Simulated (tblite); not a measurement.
# A workflow on Si2H4 (SMILES [SiH][SiH3])

We compute a single-point energy (IPEA1-xTB), then the energy, then the energy of Si2H4. The setting varied is the starting guess. Input form: a Python script.

The calculation is run with tblite 0.8.0.

7 further runs of the same task are left out: 7 set aside as unsound or not needed.

## (1) The structure to begin with

Si2H4: 6 atoms, total charge 0, spin state triplet. As SMILES, `[SiH][SiH3]`. The coordinates come from a GFN2-xTB relaxation.

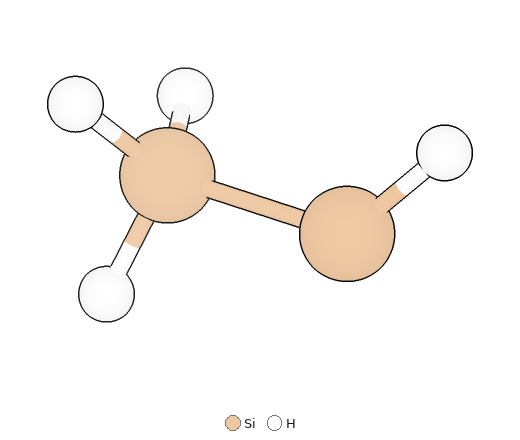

Viewed from a chosen angle; silicon light orange, hydrogen white.

## (2) A single-point energy at IPEA1-xTB (run 1)

Input file script.py:

```python
"""IPEA1-xTB single point"""
import json
import numpy as np
from tblite.interface import Calculator

symbols = ["Si", "Si", "H", "H", "H", "H"]
numbers = np.array([14, 14, 1, 1, 1, 1])
positions = np.array([
    [0.322720, -1.575880, 0.287350],
    [-0.300130, 0.523270, -0.245660],
    [1.427930, -2.017820, 1.155760],
    [-1.456530, 0.376070, -1.136010],
    [0.714920, 1.325330, -0.951090],
    [-0.708920, 1.369020, 0.889660],
]) / 0.52917721

calc = Calculator("IPEA1-xTB", numbers, positions, charge=0, uhf=2)
calc.set("guess", 0)  # sad
result = calc.singlepoint()

print(f"E(total): {result.get('energy') * 27.211386:.8f} eV")
eps = np.atleast_2d(result.get("orbital-energies")) * 27.211386
occ = np.atleast_2d(result.get("orbital-occupations"))
filled = occ.sum(axis=0) if eps.shape[0] == 1 else occ[0]
homo = np.nonzero(filled > 0.5)[0].max()
print(f"HOMO {eps[0, homo]:.4f} eV")
if homo + 1 < eps.shape[1]:
    print(f"LUMO {eps[0, homo + 1]:.4f} eV, gap {eps[0, homo + 1] - eps[0, homo]:.4f} eV")
mu = result.get("dipole") * 2.541746
print(f"|mu|: {np.linalg.norm(mu):.4f} D, components " + " ".join(f"{c:.4f}" for c in mu))
q = result.get("charges")
print("Charges:", " ".join(f"{s}{i + 1}={c:+.4f}" for i, (s, c) in enumerate(zip(symbols, q))))
out = {k: np.asarray(result.get(k)).tolist() for k in ("energy", "gradient", "charges", "dipole", "orbital-energies", "orbital-occupations")}
out.update(symbols=symbols, positions=(positions * 0.529177210903).tolist())
json.dump(out, open("results.json", "w"))
```

Run with:

```
$ python script.py
```

Log:

```text
------------------------------------------------------------
  cycle        total energy    energy error   density error
------------------------------------------------------------
      1     -5.873286747995  -5.9307347E+00   3.1498754E-01
      2     -5.882764518155  -9.4777702E-03   1.8113090E-01
      3     -5.883014395403  -2.4987725E-04   2.7379268E-02
      4     -5.883301795956  -2.8740055E-04   5.4166489E-03
      5     -5.883338895582  -3.7099626E-05   2.7010279E-03
      6     -5.883340810426  -1.9148441E-06   1.4737901E-04
      7     -5.883340833552  -2.3126381E-08   7.1085574E-05
      8     -5.883340834157  -6.0451910E-10   7.8450573E-06
------------------------------------------------------------

 total:                                   0.006 sec
E(total): -160.09385841 eV
HOMO -9.0299 eV
LUMO -7.1703 eV, gap 1.8596 eV
|mu|: 0.9577 D, components 0.1930 -0.9229 0.1681
Charges: Si1=+0.0750 Si2=+0.0784 H3=-0.0396 H4=-0.0358 H5=-0.0390 H6=-0.0390
```

Wall time 0.34 s (1 thread of Intel Xeon at 2.50GHz (Skylake/Cascade Lake), shared host).

## (3) A single-point energy at IPEA1-xTB (run 2)

Input file xtb_job.py:

```python
import json
import numpy as np
from tblite.interface import Calculator
from tblite.interface import symbols_to_numbers

geometry = """
Si     0.322720    -1.575880     0.287350
Si    -0.300130     0.523270    -0.245660
H      1.427930    -2.017820     1.155760
H     -1.456530     0.376070    -1.136010
H      0.714920     1.325330    -0.951090
H     -0.708920     1.369020     0.889660
"""
lines = [l.split() for l in geometry.strip().splitlines()]
symbols = [l[0] for l in lines]
numbers = np.array(symbols_to_numbers(symbols))
positions = np.array([l[1:4] for l in lines], float) / 0.52917721

tb = Calculator("IPEA1-xTB", numbers, positions, charge=0, uhf=2)
tb.set("guess", 1)  # eeq
res = tb.singlepoint()

print(f"Energy: {res.get('energy') * 2625.4996:.8f} kJ/mol")
eps = np.atleast_2d(res.get("orbital-energies")) * 27.211386
occ = np.atleast_2d(res.get("orbital-occupations"))
filled = occ.sum(axis=0) if eps.shape[0] == 1 else occ[0]
homo = np.nonzero(filled > 0.5)[0].max()
print("  MO   occupation   energy/eV")
for i in range(max(0, homo - 4), min(eps.shape[1], homo + 5)):
    print(f"{i + 1:4d} {filled[i]:10.4f} {eps[0, i]:12.4f}")
mu = res.get("dipole") * 2.541746
print(f"|mu|: {np.linalg.norm(mu):.4f} D, components " + " ".join(f"{c:.4f}" for c in mu))
q = res.get("charges")
print("Charges:", " ".join(f"{s}{i + 1}={c:+.4f}" for i, (s, c) in enumerate(zip(symbols, q))))
out = {k: np.asarray(res.get(k)).tolist() for k in ("energy", "gradient", "charges", "dipole", "orbital-energies", "orbital-occupations")}
out.update(symbols=symbols, positions=(positions * 0.529177210903).tolist())
json.dump(out, open("results.json", "w"))
```

Run with:

```
$ python xtb_job.py
```

Log:

```text
------------------------------------------------------------
  cycle        total energy    energy error   density error
------------------------------------------------------------
      1     -5.869274995263  -5.9267229E+00   3.2457417E-01
      2     -5.882572847460  -1.3297852E-02   1.8621399E-01
      3     -5.883007873904  -4.3502644E-04   3.0389797E-02
      4     -5.883333273709  -3.2539980E-04   5.0357650E-03
      5     -5.883340117749  -6.8440405E-06   2.0600992E-03
      6     -5.883340615663  -4.9791373E-07   3.8918644E-04
      7     -5.883340833476  -2.1781279E-07   6.4136852E-05
      8     -5.883340833337   1.3848656E-10   2.9401974E-05
      9     -5.883340834184  -8.4697760E-10   2.1130694E-06
------------------------------------------------------------

 total:                                   0.017 sec
Energy: -15446.70900681 kJ/mol
  MO   occupation   energy/eV
   3     2.0000     -13.2874
   4     2.0000     -13.1738
   5     2.0000     -12.5263
   6     1.0000      -9.6877
   7     1.0000      -9.0299
   8     0.0000      -7.1703
   9     0.0000      -5.8793
  10     0.0000      -5.8702
  11     0.0000      -5.2084
|mu|: 0.9578 D, components 0.1931 -0.9229 0.1681
Charges: Si1=+0.0750 Si2=+0.0784 H3=-0.0396 H4=-0.0358 H5=-0.0390 H6=-0.0390
```

Wall time 0.43 s (1 thread of Intel Xeon at 2.50GHz (Skylake/Cascade Lake), shared host).

## (4) A single-point energy at IPEA1-xTB (run 3)

Input file run.py:

```python
# IPEA1-xTB single point
import json
import numpy as np
from tblite.interface import Calculator
from tblite.interface import symbols_to_numbers

geometry = """
Si     0.322720    -1.575880     0.287350
Si    -0.300130     0.523270    -0.245660
H      1.427930    -2.017820     1.155760
H     -1.456530     0.376070    -1.136010
H      0.714920     1.325330    -0.951090
H     -0.708920     1.369020     0.889660
"""
lines = [l.split() for l in geometry.strip().splitlines()]
symbols = [l[0] for l in lines]
numbers = np.array(symbols_to_numbers(symbols))
positions = np.array([l[1:4] for l in lines], float) / 0.5291772

calc = Calculator("IPEA1-xTB", numbers, positions, charge=0, uhf=2)
calc.set("guess", 2)  # eeqbc
res = calc.singlepoint()

print(f"E(total): {res.get('energy') * 2625.4996:.8f} kJ/mol")
eps = np.atleast_2d(res.get("orbital-energies")) * 27.211386
occ = np.atleast_2d(res.get("orbital-occupations"))
filled = occ.sum(axis=0) if eps.shape[0] == 1 else occ[0]
homo = np.nonzero(filled > 0.5)[0].max()
print("  MO   occupation   energy/eV")
for i in range(max(0, homo - 4), min(eps.shape[1], homo + 5)):
    print(f"{i + 1:4d} {filled[i]:10.4f} {eps[0, i]:12.4f}")
mu = res.get("dipole") * 2.541746
print(f"dipole: {np.linalg.norm(mu):.4f} D, components " + " ".join(f"{c:.4f}" for c in mu))
q = res.get("charges")
print("Charges:", " ".join(f"{s}{i + 1}={c:+.4f}" for i, (s, c) in enumerate(zip(symbols, q))))
out = {k: np.asarray(res.get(k)).tolist() for k in ("energy", "gradient", "charges", "dipole", "orbital-energies", "orbital-occupations")}
out.update(symbols=symbols, positions=(positions * 0.529177210903).tolist())
json.dump(out, open("results.json", "w"))
```

Run with:

```
$ python run.py
```

Log:

```text
------------------------------------------------------------
  cycle        total energy    energy error   density error
------------------------------------------------------------
      1     -5.873434715499  -5.9308826E+00   3.0224637E-01
      2     -5.881770686278  -8.3359708E-03   1.7109818E-01
      3     -5.880225256484   1.5454298E-03   6.2677403E-02
      4     -5.883325305566  -3.1000491E-03   1.0108631E-02
      5     -5.883340371855  -1.5066288E-05   7.4645290E-04
      6     -5.883340813949  -4.4209440E-07   1.6830207E-04
      7     -5.883340829090  -1.5140539E-08   8.7352955E-05
      8     -5.883340830433  -1.3439330E-09   1.2665947E-05
------------------------------------------------------------

 total:                                   0.006 sec
E(total): -15446.70899697 kJ/mol
  MO   occupation   energy/eV
   3     2.0000     -13.2874
   4     2.0000     -13.1738
   5     2.0000     -12.5263
   6     1.0000      -9.6877
   7     1.0000      -9.0299
   8     0.0000      -7.1703
   9     0.0000      -5.8793
  10     0.0000      -5.8702
  11     0.0000      -5.2084
dipole: 0.9579 D, components 0.1931 -0.9230 0.1681
Charges: Si1=+0.0750 Si2=+0.0784 H3=-0.0396 H4=-0.0358 H5=-0.0390 H6=-0.0390
```

Wall time 0.35 s (1 thread of Intel Xeon at 2.50GHz (Skylake/Cascade Lake), shared host).

## (5) Results

| quantity | value |
| --- | --- |
| run 1, IPEA1-xTB: total energy | -5.88334 Eh |
| run 1, IPEA1-xTB: dipole moment | 0.96 D |
| run 1, IPEA1-xTB: HOMO energy (as the program lists it) | -9.03 eV |
| run 1, IPEA1-xTB: LUMO energy (as the program lists it) | -7.17 eV |
| run 1, IPEA1-xTB: largest force on an atom | 0.810 eV/Å |

Mulliken charges (run 1, IPEA1-xTB) run from -0.04 on H3 to +0.08 on Si2. The largest force (run 3, IPEA1-xTB) is 0.81 eV/Å: the shape isn't a stationary point for this species at this level. The largest force (run 2, IPEA1-xTB) is 0.81 eV/Å: the shape isn't a stationary point for this species at this level. The largest force (run 1, IPEA1-xTB) is 0.81 eV/Å: the shape isn't a stationary point for this species at this level. Mulliken charges (run 3, IPEA1-xTB) run from -0.04 on H3 to +0.08 on Si2.
